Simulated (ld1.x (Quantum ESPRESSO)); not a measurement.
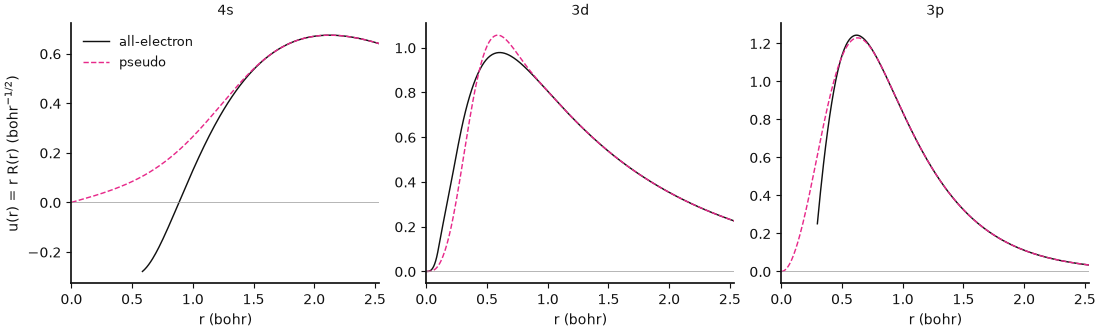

All-electron valence functions (solid) with their pseudo partners (dashed). The innermost oscillations of some all-electron curves aren't drawn. Reference configuration 3p6 3d10 4s0 4p0.

- Matching radii: 4s at 1.95 bohr; 3d at 1.05 bohr; 3p at 1.20 bohr. The curves merge smoothly, so the plot gives these only roughly.
- Nodes of the pseudo-waves: 4s has no node; 3d has no node; 3p has no node.
- Cutoffs needed: 200 Ry (loose) and over 300 Ry (tight), as the cutoffs, on a coarse ladder, from which the occupation-weighted sum of valence levels, in a spherical-Bessel basis at the reference potential, stays within 10 and 1 mRy of its value at 400 Ry. The potential isn't sound: its ghost test gives ghost state below the valence levels: s at -126.7 eV.

Pseudopotential generation for Cu (part 1 of 2)

Copper (Cu, Z = 29), core [Ne] 3s2, reference valence 3p6 3d10 4s0 4p0 (an ion of charge +1), valence charge 17. Computed at this level: TM potential, PW91, scalar-relativistic, made with ld1.x (Quantum ESPRESSO) 7.5.

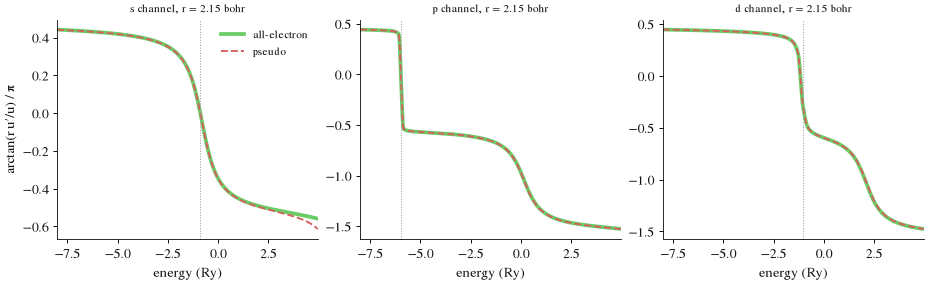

Unwrapped phase arctan(r u′/u) in units of π against energy, all-electron (solid) and pseudo (dashed); the pseudo phase is matched to the all-electron one at the reference energy. Here u = r R(r). A near-vertical step is a level narrower than the spacing of the points behind the curves. The dotted line marks the reference energy of the channel.

- Range over which the phases agree within 0.05 rad: s: up to about 3.8 Ry; p: over the whole range drawn; d: over the whole range drawn.
- Ghost states: the plot shows none: the two phases stay within 0.18 rad of each other in all channels drawn. The separate test gives: ghost state below the valence levels: s at -126.7 eV. The bound ghosts lie below the range of the plot.

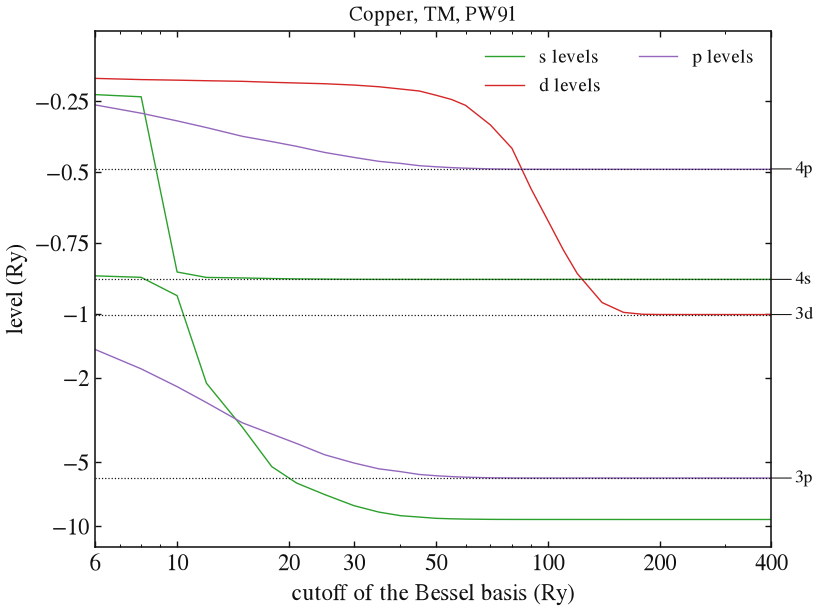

The pseudo-atom Hamiltonian at the reference potential is diagonalised in spherical Bessel functions (20 bohr box) up to the cutoff. Curves: the lowest levels of each channel that holds a bound state. Dotted lines: the all-electron valence levels.

- Ghost states: ghost state below the valence levels: s at -126.7 eV. A ghost is a state of the pseudo-atom that lies below a valence level of its channel, or is bound in a channel without one, and matches no all-electron valence level; bound levels above the valence ones can be real empty states. The s ghost lies close to the 3s core level of the all-electron atom (-9.07 Ry), so the potential binds a state that should have stayed in the core. In Ry: s -9.31.
- All-electron valence levels: 4s: -0.88 Ry; 3d: -1.01 Ry; 3p: -5.9 Ry; 4p: -0.49 Ry.
- Onset of the ghost: the lowest s curve lies clearly below the lowest valence level of its channel from about 12 Ry on and ends at -9.31 Ry.

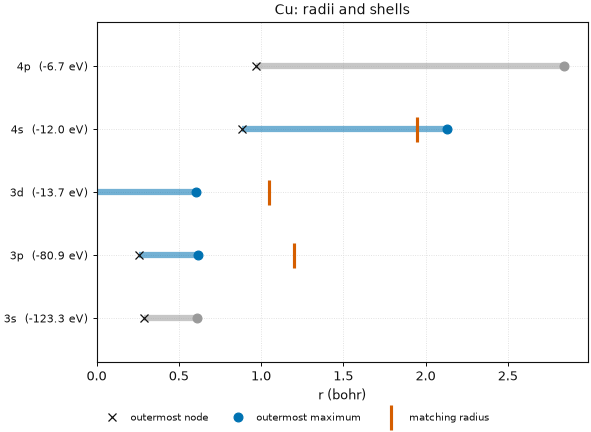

Outer shells of the all-electron reference atom: each bar runs from the outermost node (or the nucleus) to the outermost maximum of u(r); the tick is the radius chosen for the pseudo-wave. Shells without a tick have no pseudo-wave of their own. Levels, nodes and maxima are from ld1.x, scalar-relativistic.

- Radii against the shells: 3p: 1.20 bohr, outside the maximum; 3d: 1.05 bohr, outside the maximum; 4s: 1.95 bohr, between node and maximum.

These pictures come from the run below.

### The input
```
 &input
   title='Cu', zed=29., rel=1, dft='PW91', iswitch=3,
   config='[Ar] 3d10 4s0 4p0',
   nld=3, rlderiv=2.15, eminld=-8.0, emaxld=5.0, deld=0.04
 /
 &inputp
   pseudotype=2, tm=.true., lloc=1,
   nlcc=.true., rcore=0.50,
   file_pseudopw='Cu.UPF', file_wfcaegen='ae.wfc', file_wfcncgen='nc.wfc', file_beta='beta', file_chi='chi'
 /
3
4S  1  0   0.00   0.00  1.95  1.95  0.0
3D  3  2  10.00   0.00  1.05  1.05  0.0
3P  2  1   6.00   0.00  1.20  1.20  0.0
 &test
   configts(1)='3p6 3d10 4s0 4p0'
 /
```

### Input of the test run
```
 &input
   title='Cu', zed=29., rel=1, dft='PW91', iswitch=2,
   config='[Ar] 3d10 4s0 4p0'
 /
 &test
   file_pseudo='Cu.UPF', nconf=8,
   configts(1)='3p6 3d10 4s0 4p0',
   configts(2)='3p6 3d10 4s1 4p0',
   configts(3)='3p6 3d9 4s0 4p0',
   configts(4)='3p6 3d8 4s0 4p0',
   configts(5)='3p6 3d9 4s1 4p0',
   configts(6)='3p5 3d10 4s1 4p0',
   configts(7)='3p6 3d9 4s2 4p0',
   configts(8)='3p6 3d10 4s0.5 4p0'
 /
```

Command:
```bash
ld1.x < Cu.in > Cu.out
```

### The program's output
```
     Program LD1 v.7.5
     --------------------------- All-electron run ----------------------------

     Cu
     scalar relativistic calculation

     atomic number is 29.00
     dft =PW91   lsd =0 sic =0 latt =0  beta=0.20 tr2=1.0E-14
     Exchange-correlation= PW91
                           (   1   4   2   2   0   0   0)
     mesh =1199 r(mesh) = 100.25372 a.u. xmin = -7.00 dx = 0.01250
     1 Ry =  13.60569312 eV, c = 137.03599908

     n l     nl                  e(Ry)          e(Ha)          e(eV)
     1 0     1S 1( 2.00)      -651.3206      -325.6603     -8861.6677
     2 0     2S 1( 2.00)       -78.7232       -39.3616     -1071.0839
     2 1     2P 1( 6.00)       -68.0451       -34.0226      -925.8010
     3 0     3S 1( 2.00)        -9.0651        -4.5325      -123.3367
     3 1     3P 1( 6.00)        -5.9432        -2.9716       -80.8609
     3 2     3D 1(10.00)        -1.0106        -0.5053       -13.7503
     4 0     4S 1( 0.00)        -0.8792        -0.4396       -11.9622
     4 1     4P 1( 0.00)        -0.4894        -0.2447        -6.6582

     final scf error:  5.6E-15 reached in  30 iterations

     Etot =   -3309.913638 Ry,   -1654.956819 Ha,  -45033.669227 eV

     Ekin =    3359.101021 Ry,    1679.550511 Ha,   45702.897666 eV
     Encl =   -7951.562472 Ry,   -3975.781236 Ha, -108186.518839 eV
     Eh   =    1418.145073 Ry,     709.072537 Ha,   19294.846671 eV
     Exc  =    -135.597261 Ry,     -67.798631 Ha,   -1844.894725 eV

     normalization and overlap integrals

     s(1S/1S) =  1.000000  <r> =   0.0521  <r2> =    0.0037  r(max) =   0.0341
     s(2S/2S) =  1.000000  <r> =   0.2352  <r2> =    0.0653  r(max) =   0.1960
     s(2P/2P) =  1.000000  <r> =   0.2064  <r2> =    0.0523  r(max) =   0.1585
     s(3S/3S) =  1.000000  <r> =   0.7127  <r2> =    0.5877  r(max) =   0.6112
     s(3P/3P) =  1.000000  <r> =   0.7504  <r2> =    0.6670  r(max) =   0.6189
     s(3D/3D) =  1.000000  <r> =   1.0142  <r2> =    1.4216  r(max) =   0.6036
     s(4S/4S) =  1.000000  <r> =   2.6063  <r2> =    7.8454  r(max) =   2.1334
     s(4P/4P) =  1.000000  <r> =   3.4501  <r2> =   13.7813  r(max) =   2.8440

     ------------------------ End of All-electron run ------------------------

     --------------------- Generating NC pseudopotential ---------------------

      Generating local pot.: lloc=1, matching radius rcloc =   1.2000

      Computing core charge for nlcc:

       r > 0.50 : true rho core
       r < 0.50 : rho core = a sin(br)/r    a=  10.79  b=   4.48

      Integrated core pseudo-charge :   2.88

      Wfc   4S  rcut= 1.930  Using Troullier-Martins method

      Wfc   3D  rcut= 1.059  Using Troullier-Martins method

     ------------------- End of pseudopotential generation -------------------

     --------------------------- All-electron run ----------------------------

     Cu
     scalar relativistic calculation

     atomic number is 29.00
     dft =PW91   lsd =0 sic =0 latt =0  beta=0.20 tr2=1.0E-14
     Exchange-correlation= PW91
                           (   1   4   2   2   0   0   0)
     mesh =1199 r(mesh) = 100.25372 a.u. xmin = -7.00 dx = 0.01250
     1 Ry =  13.60569312 eV, c = 137.03599908

     n l     nl                  e(Ry)          e(Ha)          e(eV)
     1 0     1S 1( 2.00)      -651.3206      -325.6603     -8861.6677
     2 0     2S 1( 2.00)       -78.7232       -39.3616     -1071.0839
     2 1     2P 1( 6.00)       -68.0451       -34.0226      -925.8010
     3 0     3S 1( 2.00)        -9.0651        -4.5325      -123.3367
     3 1     3P 1( 6.00)        -5.9432        -2.9716       -80.8609
     3 2     3D 1(10.00)        -1.0106        -0.5053       -13.7503
     4 0     4S 1( 0.00)        -0.8792        -0.4396       -11.9622
     4 1     4P 1( 0.00)        -0.4894        -0.2447        -6.6582

     final scf error:  5.6E-15 reached in  30 iterations

     Etot =   -3309.913638 Ry,   -1654.956819 Ha,  -45033.669227 eV

     Ekin =    3359.101021 Ry,    1679.550511 Ha,   45702.897666 eV
     Encl =   -7951.562472 Ry,   -3975.781236 Ha, -108186.518839 eV
     Eh   =    1418.145073 Ry,     709.072537 Ha,   19294.846671 eV
     Exc  =    -135.597261 Ry,     -67.798631 Ha,   -1844.894725 eV

     normalization and overlap integrals

     s(1S/1S) =  1.000000  <r> =   0.0521  <r2> =    0.0037  r(max) =   0.0341
     s(2S/2S) =  1.000000  <r> =   0.2352  <r2> =    0.0653  r(max) =   0.1960
     s(2P/2P) =  1.000000  <r> =   0.2064  <r2> =    0.0523  r(max) =   0.1585
     s(3S/3S) =  1.000000  <r> =   0.7127  <r2> =    0.5877  r(max) =   0.6112
     s(3P/3P) =  1.000000  <r> =   0.7504  <r2> =    0.6670  r(max) =   0.6189
     s(3D/3D) =  1.000000  <r> =   1.0142  <r2> =    1.4216  r(max) =   0.6036
     s(4S/4S) =  1.000000  <r> =   2.6063  <r2> =    7.8454  r(max) =   2.1334
     s(4P/4P) =  1.000000  <r> =   3.4501  <r2> =   13.7813  r(max) =   2.8440

     ------------------------ End of All-electron run ------------------------

     Computing logarithmic derivative in   2.14679
     Computing logarithmic derivative in   2.14679
     Computing the partial wave expansion
     R is outside the sphere for l=    0 j= 0.00
       no projector for channel:   1
     R is outside the sphere for l=    2 j= 0.00

     ---------------------- Testing the pseudopotential ----------------------

     Cu
     scalar relativistic calculation

     atomic number is 29.00   valence charge is 17.00
     dft =PW91   lsd =0 sic =0 latt =0  beta=0.20 tr2=1.0E-14
     mesh =1199 r(mesh) = 100.25372 xmin = -7.00 dx = 0.01250

     n l     nl             e AE (Ry)        e PS (Ry)    De AE-PS (Ry)
     2 1     3P   1( 6.00)       -5.94316       -5.94317        0.00001
     3 2     3D   1(10.00)       -1.01063       -1.01063        0.00000
     1 0     4S   1( 0.00)       -0.87921       -0.87921        0.00000
     3 1     4P   1( 0.00)       -0.48937       -0.49057        0.00120

     eps = 3.7E-15  iter = 21

     Etot =   -3309.913638 Ry,   -1654.956819 Ha,  -45033.669227 eV
     Etotps =  -304.147857 Ry,    -152.073929 Ha,   -4138.142408 eV

     Ekin =     221.856259 Ry,     110.928130 Ha,    3018.508182 eV
     Encl =    -700.849449 Ry,    -350.424725 Ha,   -9535.542531 eV
     Ehrt =     261.054298 Ry,     130.527149 Ha,    3551.824667 eV
     Ecxc =     -40.797440 Ry,     -20.398720 Ha,    -555.077450 eV
     (Ecc =      -4.816544 Ry,      -2.408272 Ha,     -65.532426 eV)
     Epseu=     -45.411525 Ry,     -22.705763 Ha,    -617.855277 eV

     ---------------------- End of pseudopotential test ----------------------
```

### Output of the test run (extracts)
```
     ---------------------- Testing the pseudopotential ----------------------

     Cu
     scalar relativistic calculation

     atomic number is 29.00   valence charge is 17.00
     dft =PW91   lsd =0 sic =0 latt =0  beta=0.20 tr2=1.0E-14
     mesh =1199 r(mesh) = 100.25372 xmin = -7.00 dx = 0.01250

     n l     nl             e AE (Ry)        e PS (Ry)    De AE-PS (Ry)
     2 1     3P   1( 6.00)       -5.94316       -5.94317        0.00001
     3 2     3D   1(10.00)       -1.01063       -1.01063        0.00000
     1 0     4S   1( 0.00)       -0.87921       -0.87921        0.00000
     3 1     4P   1( 0.00)       -0.48937       -0.49057        0.00120

     eps = 3.5E-15  iter = 21

     Etot =   -3309.913638 Ry,   -1654.956819 Ha,  -45033.669227 eV
     Etotps =  -304.147857 Ry,    -152.073929 Ha,   -4138.142409 eV

     Ekin =     221.856259 Ry,     110.928130 Ha,    3018.508181 eV
     Encl =    -700.849449 Ry,    -350.424725 Ha,   -9535.542531 eV
     Ehrt =     261.054298 Ry,     130.527149 Ha,    3551.824667 eV
     Ecxc =     -40.797440 Ry,     -20.398720 Ha,    -555.077450 eV
     (Ecc =      -4.816544 Ry,      -2.408272 Ha,     -65.532426 eV)
     Epseu=     -45.411525 Ry,     -22.705763 Ha,    -617.855277 eV

     ---------------------- End of pseudopotential test ----------------------

     ---------------------- Testing the pseudopotential ----------------------

     Cu
     scalar relativistic calculation

     atomic number is 29.00   valence charge is 17.00
     dft =PW91   lsd =0 sic =0 latt =0  beta=0.20 tr2=1.0E-14
     mesh =1199 r(mesh) = 100.25372 xmin = -7.00 dx = 0.01250

     n l     nl             e AE (Ry)        e PS (Ry)    De AE-PS (Ry)
     2 1     3P   1( 6.00)       -5.30591       -5.30993        0.00402
     3 2     3D   1(10.00)       -0.37581       -0.37754        0.00172
     1 0     4S   1( 1.00)       -0.34272       -0.34149       -0.00123
     3 1     4P   1( 0.00)       -0.05500       -0.05550        0.00049

     eps = 5.4E-15  iter = 22

     Etot =   -3310.516521 Ry,   -1655.258260 Ha,  -45041.871862 eV
     Etotps =  -304.749969 Ry,    -152.374984 Ha,   -4146.334551 eV
     dEtot_ae =      -0.602883 Ry
     dEtot_ps =      -0.602111 Ry,   Delta E=      -0.000771 Ry

     Ekin =     220.549258 Ry,     110.274629 Ha,    3000.725525 eV
     Encl =    -711.157383 Ry,    -355.578692 Ha,   -9675.789122 eV
     Ehrt =     271.537960 Ry,     135.768980 Ha,    3694.462154 eV
     Ecxc =     -41.076513 Ry,     -20.538257 Ha,    -558.874432 eV
     (Ecc =      -4.816544 Ry,      -2.408272 Ha,     -65.532426 eV)
     Epseu=     -44.603290 Ry,     -22.301645 Ha,    -606.858677 eV

     ---------------------- End of pseudopotential test ----------------------

     ---------------------- Testing the pseudopotential ----------------------

     Cu
     scalar relativistic calculation

     atomic number is 29.00   valence charge is 17.00
     dft =PW91   lsd =0 sic =0 latt =0  beta=0.20 tr2=1.0E-14
     mesh =1199 r(mesh) = 100.25372 xmin = -7.00 dx = 0.01250

     n l     nl             e AE (Ry)        e PS (Ry)    De AE-PS (Ry)
     2 1     3P   1( 6.00)       -7.18111       -7.18500        0.00389
     3 2     3D   1( 9.00)       -2.18559       -2.18771        0.00212
     1 0     4S   1( 0.00)       -1.65046       -1.64797       -0.00248
     3 1     4P   1( 0.00)       -1.13965       -1.14257        0.00293

     eps = 2.2E-15  iter = 18

     Etot =   -3308.338334 Ry,   -1654.169167 Ha,  -45012.236116 eV
     Etotps =  -302.571629 Ry,    -151.285815 Ha,   -4116.696735 eV
     dEtot_ae =       1.575305 Ry
     dEtot_ps =       1.576228 Ry,   Delta E=      -0.000923 Ry

     Ekin =     218.880886 Ry,     109.440443 Ha,    2978.026167 eV
     Encl =    -678.884875 Ry,    -339.442438 Ha,   -9236.699276 eV
     Ehrt =     242.137244 Ry,     121.068622 Ha,    3294.445039 eV
     Ecxc =     -39.738639 Ry,     -19.869320 Ha,    -540.671729 eV
     (Ecc =      -4.816544 Ry,      -2.408272 Ha,     -65.532426 eV)
     Epseu=     -44.966245 Ry,     -22.483123 Ha,    -611.796936 eV

     ---------------------- End of pseudopotential test ----------------------

     ---------------------- Testing the pseudopotential ----------------------

     Cu
     scalar relativistic calculation

     atomic number is 29.00   valence charge is 17.00
     dft =PW91   lsd =0 sic =0 latt =0  beta=0.20 tr2=1.0E-14
     mesh =1199 r(mesh) = 100.25372 xmin = -7.00 dx = 0.01250

     n l     nl             e AE (Ry)        e PS (Ry)    De AE-PS (Ry)
     2 1     3P   1( 6.00)       -8.66564       -8.67889        0.01325  !
     3 2     3D   1( 8.00)       -3.60390       -3.61112        0.00722  !
     1 0     4S   1( 0.00)       -2.54971       -2.54286       -0.00685  !
     3 1     4P   1( 0.00)       -1.93109       -1.93774        0.00665  !

     eps = 6.1E-15  iter = 12

     Etot =   -3305.461991 Ry,   -1652.730995 Ha,  -44973.101476 eV
     Etotps =  -299.690648 Ry,    -149.845324 Ha,   -4077.498995 eV
     dEtot_ae =       4.451648 Ry
     dEtot_ps =       4.457209 Ry,   Delta E=      -0.005561 Ry

     Ekin =     213.489326 Ry,     106.744663 Ha,    2904.670256 eV
     Encl =    -651.759386 Ry,    -325.879693 Ha,   -8867.638199 eV
     Ehrt =     220.700178 Ry,     110.350089 Ha,    3002.778887 eV
     Ecxc =     -38.334038 Ry,     -19.167019 Ha,    -521.561154 eV
     (Ecc =      -4.816544 Ry,      -2.408272 Ha,     -65.532426 eV)
     Epseu=     -43.786728 Ry,     -21.893364 Ha,    -595.748785 eV

     ---------------------- End of pseudopotential test ----------------------

     ---------------------- Testing the pseudopotential ----------------------

     Cu
     scalar relativistic calculation

     atomic number is 29.00   valence charge is 17.00
     dft =PW91   lsd =0 sic =0 latt =0  beta=0.20 tr2=1.0E-14
     mesh =1199 r(mesh) = 100.25372 xmin = -7.00 dx = 0.01250

     n l     nl             e AE (Ry)        e PS (Ry)    De AE-PS (Ry)
     2 1     3P   1( 6.00)       -6.37874       -6.38937        0.01063  !
     3 2     3D   1( 9.00)       -1.39351       -1.39958        0.00607  !
     1 0     4S   1( 1.00)       -1.00437       -1.00020       -0.00417
     3 1     4P   1( 0.00)       -0.56946       -0.57122        0.00177

     eps = 9.6E-15  iter = 13

     Etot =   -3309.658868 Ry,   -1654.829434 Ha,  -45030.202897 eV
     Etotps =  -303.888669 Ry,    -151.944334 Ha,   -4134.615973 eV
     dEtot_ae =       0.254771 Ry
     dEtot_ps =       0.259188 Ry,   Delta E=      -0.004418 Ry

     Ekin =     217.706268 Ry,     108.853134 Ha,    2962.044680 eV
     Encl =    -691.995800 Ry,    -345.997900 Ha,   -9415.082502 eV
     Ehrt =     254.445731 Ry,     127.222866 Ha,    3461.910539 eV
     Ecxc =     -40.138435 Ry,     -20.069218 Ha,    -546.111230 eV
     (Ecc =      -4.816544 Ry,      -2.408272 Ha,     -65.532426 eV)
     Epseu=     -43.906434 Ry,     -21.953217 Ha,    -597.377460 eV

     ---------------------- End of pseudopotential test ----------------------
```

(Continued in part 2.) Outcome of the run: generated, with a ghost state.

The calculation behind this took 1.8 s (wall time) on one thread (processor not recorded).
